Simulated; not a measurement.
**H3NOSi: interaction energy of a dimer with the counterpoise correction**

Aim: the interaction energy of a dimer with the counterpoise correction, for H3NOSi, run from a script.

Computed with the Python package of the program. Level of theory: MP2/cc-pVDZ.

## (1) Starting point

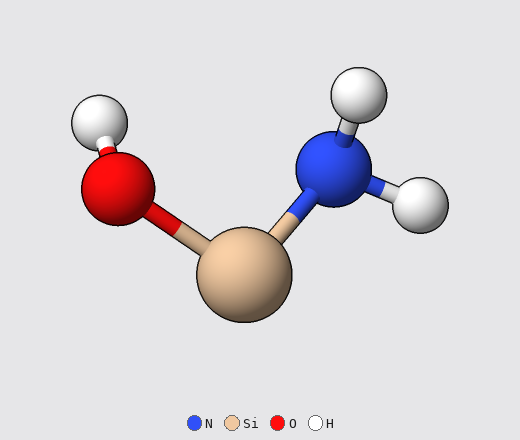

The starting structure, viewed from a chosen angle; nitrogen blue, silicon light orange, oxygen red, hydrogen white.

The script holds or builds the structure itself.

## (2) The code

Input file run_dimer.py:

```python
# -*- coding: utf-8 -*-
import dft as az

FIRST = [
    ("N", (-0.8283, 0.003, -0.2548)),
    ("Si", (0.6304, -0.6052, -0.6716)),
    ("O", (1.4819, -0.1858, 0.6496)),
    ("H", (-1.4844, -0.1158, -1.0062)),
    ("H", (-0.8069, 1.0542, -0.2073)),
    ("H", (1.0075, -0.1506, 1.4903)),
]
SECOND = [
    ("N", (-1.1651, 0.5093, -3.4592)),
    ("Si", (-1.185, 2.1429, -3.4112)),
    ("O", (-2.0655, 2.3596, -2.0605)),
    ("H", (-0.6999, 0.1895, -4.2902)),
    ("H", (-2.1261, 0.1184, -3.6365)),
    ("H", (-1.9897, 1.689, -1.3694)),
]

def energy(atoms, ghosts=()):
    molecule = az.Crystal.molecule()
    for symbol, xyz in atoms:
        molecule = molecule.atom(symbol, xyz)
    calc = (
        molecule.calculation()
        .basis(gaussian="cc-pVDZ")
        .correlation("MP2")
    )
    deck = calc.input()
    if ghosts:
        deck = deck.set(az.key.basis.gaussian.ghost_atoms, [{"symbol": s, "position_ang": list(xyz)} for s, xyz in ghosts])
    return az.Session.from_dict(deck).plan().execute().report["free_energy_ev"]

both = energy(FIRST + SECOND)
alone = energy(FIRST) + energy(SECOND)
ghosted = energy(FIRST, SECOND) + energy(SECOND, FIRST)
print(f"dimer {both:.6f} eV")
print(f"interaction, uncorrected   {23.060548 * (both - alone):8.3f} kcal/mol")
print(f"interaction, counterpoise  {23.060548 * (both - ghosted):8.3f} kcal/mol")
print(f"basis-set superposition    {23.060548 * (alone - ghosted):8.3f} kcal/mol")
```

## (3) The calls as engine input

The engine receives this input (first run):

```yaml
crystal:
  periodic: [false, false, false]
  atoms:
    - { symbol: "N", position_ang: [-0.8283, 0.003, -0.2548] }
    - { symbol: Si, position_ang: [0.6304, -0.6052, -0.6716] }
    - { symbol: O, position_ang: [1.4819, -0.1858, 0.6496] }
    - { symbol: H, position_ang: [-1.4844, -0.1158, -1.0062] }
    - { symbol: H, position_ang: [-0.8069, 1.0542, -0.2073] }
    - { symbol: H, position_ang: [1.0075, -0.1506, 1.4903] }
    - { symbol: "N", position_ang: [-1.1651, 0.5093, -3.4592] }
    - { symbol: Si, position_ang: [-1.185, 2.1429, -3.4112] }
    - { symbol: O, position_ang: [-2.0655, 2.3596, -2.0605] }
    - { symbol: H, position_ang: [-0.6999, 0.1895, -4.2902] }
    - { symbol: H, position_ang: [-2.1261, 0.1184, -3.6365] }
    - { symbol: H, position_ang: [-1.9897, 1.689, -1.3694] }
basis:
  gaussian:
    orbitals: cc-pVDZ
correlation:
  method: mp2
```

## (4) Running it

On the command line:

```bash
$ python run_dimer.py
```

Log:

```text
dimer -22882.087578 eV
interaction, uncorrected      0.443 kcal/mol
interaction, counterpoise     5.256 kcal/mol
basis-set superposition       4.813 kcal/mol
```

Wall time 8.3 s (1 thread of Arm Neoverse V1, shared host); peak memory 0.3 GiB.

## (5) What changed from run to run

The engine's inputs for some of the other runs:

Run 3, against run 1:

```diff
@@ -4,6 +3,0 @@
-    - { symbol: "N", position_ang: [-0.8283, 0.003, -0.2548] }
-    - { symbol: Si, position_ang: [0.6304, -0.6052, -0.6716] }
-    - { symbol: O, position_ang: [1.4819, -0.1858, 0.6496] }
-    - { symbol: H, position_ang: [-1.4844, -0.1158, -1.0062] }
-    - { symbol: H, position_ang: [-0.8069, 1.0542, -0.2073] }
-    - { symbol: H, position_ang: [1.0075, -0.1506, 1.4903] }
```

Run 4, against run 1:

```diff
@@ -10,6 +9,0 @@
-    - { symbol: "N", position_ang: [-1.1651, 0.5093, -3.4592] }
-    - { symbol: Si, position_ang: [-1.185, 2.1429, -3.4112] }
-    - { symbol: O, position_ang: [-2.0655, 2.3596, -2.0605] }
-    - { symbol: H, position_ang: [-0.6999, 0.1895, -4.2902] }
-    - { symbol: H, position_ang: [-2.1261, 0.1184, -3.6365] }
-    - { symbol: H, position_ang: [-1.9897, 1.689, -1.3694] }
@@ -18,0 +13,7 @@
+    ghost_atoms:
+      - { symbol: "N", position_ang: [-1.1651, 0.5093, -3.4592] }
+      - { symbol: Si, position_ang: [-1.185, 2.1429, -3.4112] }
+      - { symbol: O, position_ang: [-2.0655, 2.3596, -2.0605] }
+      - { symbol: H, position_ang: [-0.6999, 0.1895, -4.2902] }
+      - { symbol: H, position_ang: [-2.1261, 0.1184, -3.6365] }
+      - { symbol: H, position_ang: [-1.9897, 1.689, -1.3694] }
```

Run 5, against run 1:

```diff
@@ -4,6 +3,0 @@
-    - { symbol: "N", position_ang: [-0.8283, 0.003, -0.2548] }
-    - { symbol: Si, position_ang: [0.6304, -0.6052, -0.6716] }
-    - { symbol: O, position_ang: [1.4819, -0.1858, 0.6496] }
-    - { symbol: H, position_ang: [-1.4844, -0.1158, -1.0062] }
-    - { symbol: H, position_ang: [-0.8069, 1.0542, -0.2073] }
-    - { symbol: H, position_ang: [1.0075, -0.1506, 1.4903] }
@@ -18,0 +13,7 @@
+    ghost_atoms:
+      - { symbol: "N", position_ang: [-0.8283, 0.003, -0.2548] }
+      - { symbol: Si, position_ang: [0.6304, -0.6052, -0.6716] }
+      - { symbol: O, position_ang: [1.4819, -0.1858, 0.6496] }
+      - { symbol: H, position_ang: [-1.4844, -0.1158, -1.0062] }
+      - { symbol: H, position_ang: [-0.8069, 1.0542, -0.2073] }
+      - { symbol: H, position_ang: [1.0075, -0.1506, 1.4903] }
```

## (6) What each run gave

One row for each of the 5 runs:

```tsv
run	system	ghost atoms	energy (eV)	iterations in all	CPU time (s)
1	H6N2O2Si2	not set	-22882.0876	12	3.5
2	H3NOSi	not set	-11441.0534	11	0.43
3	H3NOSi	not set	-11441.0534	11	0.42
4	H3NOSi	a list of 6	-11441.1232	11	1.8
5	H3NOSi	a list of 6	-11441.1922	11	1.8
```

Totals carry meaning only in balanced differences at one level of theory.

## (7) Results

```
                        quantity           value
 interaction energy, uncorrected  0.443 kcal/mol
interaction energy, counterpoise  5.256 kcal/mol
                   runs compared               5
```

**Reading.** The pair is unbound at this geometry and level. Uncorrected it is 0.443 kcal/mol, with the counterpoise correction 5.256 kcal/mol; the difference, 4.81 kcal/mol, is the superposition error. The pose is repulsive. The dimer is a generated trial pose of unrelaxed monomers, not a minimum, so the figure is no binding energy, and the basis set is small.
